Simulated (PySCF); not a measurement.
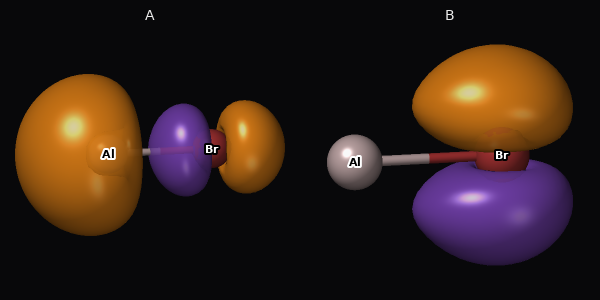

Figure 1: AlBr. Two frontier orbitals, each drawn at the value that holds 80 % of its norm (orange and purple are the two phases), in no order; of a degenerate pair one member is drawn.

These are results of PySCF, PBE0/def2-TZVPP, non-relativistic Hamiltonian with scalar-relativistic core potentials where named, at a bond length of 2.326 Å, not measurements.

Name the orbitals and rank them from lowest to highest energy.

Orbital B: π, occupied, −8.53 eV; mainly on Br (95 %).
Orbital A: σ, occupied, −6.95 eV; mainly on Al (75 %).
